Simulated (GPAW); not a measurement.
**Calculation of the molecule and its ions, with input and output: C$_{2}$H$_{3}$AlS (part 1 of 2)**

- system: C$_{2}$H$_{3}$AlS
- method: LDA (PW92)/sz(dzp), scalar-relativistic datasets (GPAW 26.7.0)

The geometry comes from this level: GFN2-xTB.

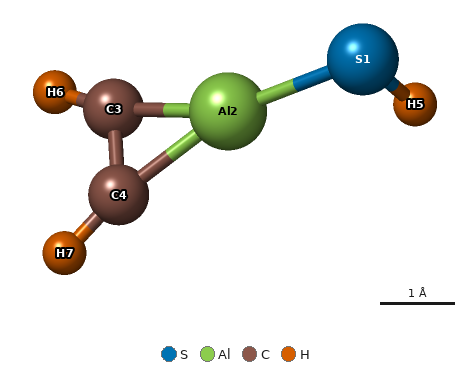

The structure as given in the input (ball-and-stick view, seen at a tilt; atoms are numbered from 1 in the order of the input). Sticks mark near contacts. Bond lengths as drawn: Al–C 1.92 Å, Al–S 2.20 Å, C–C 1.39 Å, C–H 1.09 Å and H–S 1.34 Å.

### Input file (ipea.py)
```python
from ase import Atoms
from gpaw import GPAW

# Atomic positions
atoms = Atoms(['S', 'Al', 'C', 'C', 'H', 'H', 'H'],
    positions=[[ -1.726650,   1.699620,  -1.506590],
               [ -0.311670,   0.469380,  -0.364040],
               [  0.722220,  -0.141900,   1.132220],
               [  1.039020,  -0.849050,  -0.022920],
               [ -2.685850,   0.794560,  -1.276750],
               [  1.183970,  -0.322460,   2.104510],
               [  1.778950,  -1.650150,  -0.066430]])
atoms.center(vacuum=4.5)

energies = {}
for name, charge, unpaired in [('neutral', 0, 0), ('oxidised', 1, 1)]:
    atoms.set_initial_magnetic_moments([unpaired / len(atoms)] * len(atoms))
    calc = GPAW(mode='lcao',
                charge=charge,
                maxiter=100,
                xc='LDA',
                basis='sz(dzp)',
                h=0.25,
                occupations={'name': 'fermi-dirac', 'width': 0.0, 'fixmagmom': unpaired > 0},
                symmetry='off',
                txt='-')
    atoms.calc = calc
    energies[name] = atoms.get_potential_energy()
    print(f'{name:10} {energies[name]:12.5f} eV')

ip = energies['oxidised'] - energies['neutral']
print(f'Vertical IP = {ip:.3f} eV')
```

Run as:
```bash
python3 -u ipea.py | tee ipea.out
```

### The program's output
```
__  _  _
 | _ |_)|_||  |
 |__||  | ||/\| - 26.7.0

units:  Angstrom and eV
cores:  1
OpenMP: False

Versions:
  Python: 3.12.14
  ASE:    3.29.0
  Numpy:  2.5.5
  Scipy:  1.18.1
  Libxc:  7.0.0

        _gpaw.cpython-312-aarch64-linux-gnu.so

Input parameters:
  mode=LCAO(),
  basis={'default': 'sz(dzp)'},
  charge=0.0,
  h=0.25,
  maxiter=100,
  occupations=Occupations(name='fermi-dirac', width=0.0, fixmagmom=False),
  symmetry=Symmetry(point_group=False, time_reversal=False),
  xc=XC(name='LDA')
         .--------------------------------.
        /|                                |
       / |                                |
      /  |                                |
     /   |                                |
    /    |                                |
   /     |                                |
  /      |                                |
 *       |                                |
 |       |                                |
 |       |               H                |
 |       |              C                 |
 |       |            Al C                |
 |       |       H S      H               |
 |       |                                |
 |       .--------------------------------.
 |      /                                /
 |     /                                /
 |    /                                /
 |   /                                /
 |  /                                /
 | /                                /
 |/                                /
 *--------------------------------*

Atoms  # Å, Bohr magnetons
|   | symbol |        x |        y |        z |    initial magnetic moments |
|---|--------|----------|----------|----------|-----------------------------|
| 0 |      S | 5.459200 | 7.849770 | 4.500000 | ( 0.0000,  0.0000,  0.0000) |
| 1 |     Al | 6.874180 | 6.619530 | 5.642550 | ( 0.0000,  0.0000,  0.0000) |
| 2 |      C | 7.908070 | 6.008250 | 7.138810 | ( 0.0000,  0.0000,  0.0000) |
| 3 |      C | 8.224870 | 5.301100 | 5.983670 | ( 0.0000,  0.0000,  0.0000) |
| 4 |      H | 4.500000 | 6.944710 | 4.729840 | ( 0.0000,  0.0000,  0.0000) |
| 5 |      H | 8.369820 | 5.827690 | 8.111100 | ( 0.0000,  0.0000,  0.0000) |
| 6 |      H | 8.964800 | 4.500000 | 5.940160 | ( 0.0000,  0.0000,  0.0000) |

Unit cell  # Å
| periodic |         x |         y |         z |   lengths |    angles |
|----------|-----------|-----------|-----------|-----------|-----------|
|       no | 13.464800 |  0.000000 |  0.000000 | 13.464800 | 90.000000 |
|       no |  0.000000 | 12.349770 |  0.000000 | 12.349770 | 90.000000 |
|       no |  0.000000 |  0.000000 | 12.611100 | 12.611100 | 90.000000 |

Number of symmetries: 1
Symmetry operations  # r_c * U_cc + t_c -> r_c
|   | kind |            matrix            |
|---|------|------------------------------|
| 0 |  E   |  1, 0, 0,  0, 1, 0,  0, 0, 1 |

BZ-sampling:
  Number of BZ points: 1
  Number of IBZ points: 1

  Monkhorst-Pack size: [1, 1, 1]
  Monkhorst-Pack shift: [0, 0, 0]

K-points  # in reciprocal-cell coordinates
|   |                                coordinates |     weight |
|---|--------------------------------------------|------------|
| 0 | (  0.00000000,   0.00000000,   0.00000000) | 1.00000000 |

basis functions: 19
Spin-components: 1 (collinear spins)
Bands:           16
Projectors:      29
Spin-degeneracy: 2
Datatype:        <class 'float'>

  Storage: CPU
  Wave functions: 2_432 bytes (2_432 per core)

Parallelization:
  kpt:    1
  domain: 1
  band:   1

Density:
  Valence electrons: 20.0
  Components: 1
  Grid points: [52 48 52]
  Charge: 0.0  # |e|

Potential:
  Grid points: [52 48 52]

species:
  S:
    name:    Sulfur
    Z:       16.0
    valence: 6
    core:    10
    charge:  0.0  # [|e|]
    file:    S.LDA.gz
    compensation charges:
      type: gauss
      rc: 0.24  # [Å]
      lmax: 2
    cutoffs:
      filter: 1.77  # [Å]
      core: 1.66  # [Å]
    projectors
    | kind |    occ | energy [eV] | rcut [Å] |
    |------|--------|-------------|----------|
    |   3s |  2.000 |     -17.278 |    0.974 |
    |   3p |  4.000 |      -7.106 |    0.979 |
    |    s |        |       9.933 |    0.974 |
    |    p |        |      20.105 |    0.979 |
    |    d |        |       0.000 |    0.900 |

    LCAO basis set for S:
      Name: sz(dzp)
      File: S.dzp.basis.gz
      Number of radial functions: 2
      Number of spherical harmonics: 4
        l=0, rc=5.5156 Bohr: 3s-sz confined orbital
        l=1, rc=6.9375 Bohr: 3p-sz confined orbital
      Number of RI-basis functions 0

  Al:
    name:    Aluminium
    Z:       13.0
    valence: 3
    core:    10
    charge:  0.0  # [|e|]
    file:    Al.LDA.gz
    compensation charges:
      type: gauss
      rc: 0.34  # [Å]
      lmax: 2
    cutoffs:
      filter: 1.91  # [Å]
      core: 2.36  # [Å]
    projectors
    | kind |    occ | energy [eV] | rcut [Å] |
    |------|--------|-------------|----------|
    |   3s |  2.000 |      -7.830 |    1.085 |
    |   3p |  1.000 |      -2.783 |    1.085 |
    |    s |        |      19.382 |    1.085 |
    |    p |        |      24.428 |    1.085 |
    |    d |        |       0.000 |    1.085 |

    LCAO basis set for Al:
      Name: sz(dzp)
      File: Al.dzp.basis.gz
      Number of radial functions: 2
      Number of spherical harmonics: 4
        l=0, rc=7.8750 Bohr: 3s-sz confined orbital
        l=1, rc=10.4219 Bohr: 3p-sz confined orbital
      Number of RI-basis functions 0

  C:
    name:    Carbon
    Z:       6.0
    valence: 4
    core:    2
    charge:  0.0  # [|e|]
    file:    C.LDA.gz
    compensation charges:
      type: gauss
      rc: 0.20  # [Å]
      lmax: 2
    cutoffs:
      filter: 1.14  # [Å]
      core: 1.14  # [Å]
    projectors
    | kind |    occ | energy [eV] | rcut [Å] |
    |------|--------|-------------|----------|
    |   2s |  2.000 |     -13.639 |    0.635 |
    |   2p |  2.000 |      -5.414 |    0.635 |
    |    s |        |      13.573 |    0.635 |
    |    p |        |      21.797 |    0.635 |
    |    d |        |       0.000 |    0.635 |

    LCAO basis set for C:
      Name: sz(dzp)
      File: C.dzp.basis.gz
      Number of radial functions: 2
      Number of spherical harmonics: 4
        l=0, rc=5.5469 Bohr: 2s-sz confined orbital
        l=1, rc=6.6719 Bohr: 2p-sz confined orbital
      Number of RI-basis functions 0

  H:
    name:    Hydrogen
    Z:       1.0
    valence: 1
    core:    0
    charge:  0.0  # [|e|]
    file:    H.LDA.gz
    compensation charges:
      type: gauss
      rc: 0.15  # [Å]
      lmax: 2
    cutoffs:
      filter: 0.85  # [Å]
      core: 0.53  # [Å]
    projectors
    | kind |    occ | energy [eV] | rcut [Å] |
    |------|--------|-------------|----------|
    |   1s |  1.000 |      -6.353 |    0.476 |
    |    s |        |      20.858 |    0.476 |
    |    p |        |       0.000 |    0.476 |

    LCAO basis set for H:
      Name: sz(dzp)
      File: H.dzp.basis.gz
      Number of radial functions: 1
      Number of spherical harmonics: 1
        l=0, rc=6.4219 Bohr: 1s-sz confined orbital
      Number of RI-basis functions 0

Reference energy: -19476.997201  # eV

eigensolver:
  <gpaw.new.lcao.eigensolver.LCAOEigensolver object at 0xe159c6484bc0>
density mixing:
  MSR1-Mixer
  Pratt-step length: 0.05
  Maximum mixing coefficient: 0.75
  Old densities: 10
  SVD Regularization: 0.005
  Good broyden scale: 1.0
  Trust region scale: 1.0
  Backstep threshold: 4.0
  History deletion threshold: 6.0
  Fourier metric: weight=20.0, sigma=0.015

occupation numbers:
  # Zero width

FastPoissonSolver using
    Stencil: 6*3+1=19 point O(h^6) finite-difference Laplacian
    FFT axes: []
    FST axes: [np.int64(1), np.int64(0), np.int64(2)]

xc functional:
  name: None
interpolation: tri-quintic # 5. degree polynomial

         .--------------------------------.
        /|                                |
       / |                                |
      /  |                                |
     /   |                                |
    /    |                                |
   /     |                                |
  /      |                                |
 *       |                                |
 |       |                                |
 |       |               H                |
 |       |              C                 |
 |       |            Al C                |
 |       |       H S      H               |
 |       |                                |
 |       .--------------------------------.
 |      /                                /
 |     /                                /
 |    /                                /
 |   /                                /
 |  /                                /
 | /                                /
 |/                                /
 *--------------------------------*

Atoms  # Å, Bohr magnetons
|   | symbol |        x |        y |        z |    initial magnetic moments |
|---|--------|----------|----------|----------|-----------------------------|
| 0 |      S | 5.459200 | 7.849770 | 4.500000 | ( 0.0000,  0.0000,  0.0000) |
| 1 |     Al | 6.874180 | 6.619530 | 5.642550 | ( 0.0000,  0.0000,  0.0000) |
| 2 |      C | 7.908070 | 6.008250 | 7.138810 | ( 0.0000,  0.0000,  0.0000) |
| 3 |      C | 8.224870 | 5.301100 | 5.983670 | ( 0.0000,  0.0000,  0.0000) |
| 4 |      H | 4.500000 | 6.944710 | 4.729840 | ( 0.0000,  0.0000,  0.0000) |
| 5 |      H | 8.369820 | 5.827690 | 8.111100 | ( 0.0000,  0.0000,  0.0000) |
| 6 |      H | 8.964800 | 4.500000 | 5.940160 | ( 0.0000,  0.0000,  0.0000) |

Unit cell  # Å
| periodic |         x |         y |         z |   lengths |    angles |
|----------|-----------|-----------|-----------|-----------|-----------|
|       no | 13.464800 |  0.000000 |  0.000000 | 13.464800 | 90.000000 |
|       no |  0.000000 | 12.349770 |  0.000000 | 12.349770 | 90.000000 |
|       no |  0.000000 |  0.000000 | 12.611100 | 12.611100 | 90.000000 |

Number of symmetries: 1
Symmetry operations  # r_c * U_cc + t_c -> r_c
|   | kind |            matrix            |
|---|------|------------------------------|
| 0 |  E   |  1, 0, 0,  0, 1, 0,  0, 0, 1 |

BZ-sampling:
  Number of BZ points: 1
  Number of IBZ points: 1

  Monkhorst-Pack size: [1, 1, 1]
  Monkhorst-Pack shift: [0, 0, 0]

K-points  # in reciprocal-cell coordinates
|   |                                coordinates |     weight |
|---|--------------------------------------------|------------|
| 0 | (  0.00000000,   0.00000000,   0.00000000) | 1.00000000 |

basis functions: 19
Spin-components: 1 (collinear spins)
Bands:           16
Projectors:      29
Spin-degeneracy: 2
Datatype:        <class 'float'>

  Storage: CPU
  Wave functions: 2_432 bytes (2_432 per core)

Parallelization:
  kpt:    1
  domain: 1
  band:   1

Density:
  Valence electrons: 20.0
  Components: 1
  Grid points: [52 48 52]
  Charge: 0.0  # |e|

Potential:
  Grid points: [52 48 52]

species:
  S:
    name:    Sulfur
    Z:       16.0
    valence: 6
    core:    10
    charge:  0.0  # [|e|]
    file:    S.LDA.gz
    compensation charges:
      type: gauss
      rc: 0.24  # [Å]
      lmax: 2
    cutoffs:
      filter: 1.77  # [Å]
      core: 1.66  # [Å]
    projectors
    | kind |    occ | energy [eV] | rcut [Å] |
    |------|--------|-------------|----------|
    |   3s |  2.000 |     -17.278 |    0.974 |
    |   3p |  4.000 |      -7.106 |    0.979 |
    |    s |        |       9.933 |    0.974 |
    |    p |        |      20.105 |    0.979 |
    |    d |        |       0.000 |    0.900 |

    LCAO basis set for S:
      Name: sz(dzp)
      File: S.dzp.basis.gz
      Number of radial functions: 2
      Number of spherical harmonics: 4
        l=0, rc=5.5156 Bohr: 3s-sz confined orbital
        l=1, rc=6.9375 Bohr: 3p-sz confined orbital
      Number of RI-basis functions 0

  Al:
    name:    Aluminium
    Z:       13.0
    valence: 3
    core:    10
    charge:  0.0  # [|e|]
    file:    Al.LDA.gz
    compensation charges:
      type: gauss
      rc: 0.34  # [Å]
      lmax: 2
    cutoffs:
      filter: 1.91  # [Å]
      core: 2.36  # [Å]
    projectors
    | kind |    occ | energy [eV] | rcut [Å] |
    |------|--------|-------------|----------|
    |   3s |  2.000 |      -7.830 |    1.085 |
    |   3p |  1.000 |      -2.783 |    1.085 |
    |    s |        |      19.382 |    1.085 |
    |    p |        |      24.428 |    1.085 |
    |    d |        |       0.000 |    1.085 |

    LCAO basis set for Al:
      Name: sz(dzp)
      File: Al.dzp.basis.gz
      Number of radial functions: 2
      Number of spherical harmonics: 4
        l=0, rc=7.8750 Bohr: 3s-sz confined orbital
        l=1, rc=10.4219 Bohr: 3p-sz confined orbital
      Number of RI-basis functions 0

  C:
    name:    Carbon
    Z:       6.0
    valence: 4
    core:    2
    charge:  0.0  # [|e|]
    file:    C.LDA.gz
    compensation charges:
      type: gauss
      rc: 0.20  # [Å]
      lmax: 2
    cutoffs:
      filter: 1.14  # [Å]
      core: 1.14  # [Å]
    projectors
    | kind |    occ | energy [eV] | rcut [Å] |
    |------|--------|-------------|----------|
    |   2s |  2.000 |     -13.639 |    0.635 |
    |   2p |  2.000 |      -5.414 |    0.635 |
    |    s |        |      13.573 |    0.635 |
    |    p |        |      21.797 |    0.635 |
    |    d |        |       0.000 |    0.635 |

    LCAO basis set for C:
      Name: sz(dzp)
      File: C.dzp.basis.gz
      Number of radial functions: 2
      Number of spherical harmonics: 4
        l=0, rc=5.5469 Bohr: 2s-sz confined orbital
        l=1, rc=6.6719 Bohr: 2p-sz confined orbital
      Number of RI-basis functions 0

  H:
    name:    Hydrogen
    Z:       1.0
    valence: 1
    core:    0
    charge:  0.0  # [|e|]
    file:    H.LDA.gz
    compensation charges:
      type: gauss
      rc: 0.15  # [Å]
      lmax: 2
    cutoffs:
      filter: 0.85  # [Å]
      core: 0.53  # [Å]
    projectors
    | kind |    occ | energy [eV] | rcut [Å] |
    |------|--------|-------------|----------|
    |   1s |  1.000 |      -6.353 |    0.476 |
    |    s |        |      20.858 |    0.476 |
    |    p |        |       0.000 |    0.476 |

    LCAO basis set for H:
      Name: sz(dzp)
      File: H.dzp.basis.gz
      Number of radial functions: 1
      Number of spherical harmonics: 1
        l=0, rc=6.4219 Bohr: 1s-sz confined orbital
      Number of RI-basis functions 0

Reference energy: -19476.997201  # eV

eigensolver:
  <gpaw.new.lcao.eigensolver.LCAOEigensolver object at 0xe159cd952540>
density mixing:
  MSR1-Mixer
  Pratt-step length: 0.05
  Maximum mixing coefficient: 0.75
  Old densities: 10
  SVD Regularization: 0.005
  Good broyden scale: 1.0
  Trust region scale: 1.0
  Backstep threshold: 4.0
  History deletion threshold: 6.0
  Fourier metric: weight=20.0, sigma=0.015

occupation numbers:
  # Zero width

FastPoissonSolver using
    Stencil: 6*3+1=19 point O(h^6) finite-difference Laplacian
    FFT axes: []
    FST axes: [np.int64(1), np.int64(0), np.int64(2)]

xc functional:
  name: None
interpolation: tri-quintic # 5. degree polynomial

Initialization done in: 1.836 s

convergence criteria:
- Maximum [total energy] change in last 3 cyles: 0.0005 eV / valence electron
- Maximum integral of absolute [dens]ity change: 0.0001 electrons / valence electron
- Maximum integral of absolute [eigenst]ate change: 4e-08 eV^2 / valence electron
maximum number of iterations: 100

SCF iterations
|iter     |     time |      energy | eigst |  dens |
|---------|----------|-------------|-------|-------|
|iter:   1| 00:00:02 |  -29.999870 |      c|       |
|iter:   2| 00:00:02 |  -29.606770 |      c| -0.80 |
|iter:   3| 00:00:02 |  -28.012254 |      c| -0.84 |
|iter:   4| 00:00:02 |  -27.956932 |      c| -1.41 |
|iter:   5| 00:00:03 |  -27.938015 |      c| -1.71 |
|iter:   6| 00:00:03 |  -27.936376 |      c| -2.36 |
|iter:   7| 00:00:03 |  -27.936320c|      c| -3.04 |
|iter:   8| 00:00:03 |  -27.936313c|      c| -3.57 |
|iter:   9| 00:00:03 |  -27.936312c|      c| -3.98 |
|iter:  10| 00:00:04 |  -27.936312c|      c| -4.51c|

Converged in 10 steps
SCF loop duration: 1.771 s (0.177 s/step)
Energy contributions relative to reference atoms: (reference = -19476.997201)
```

The GPAW run behind this (7 atoms in its input) took 11 s of wall time on one thread of Arm Neoverse V1. The host was shared, so the time is rough.
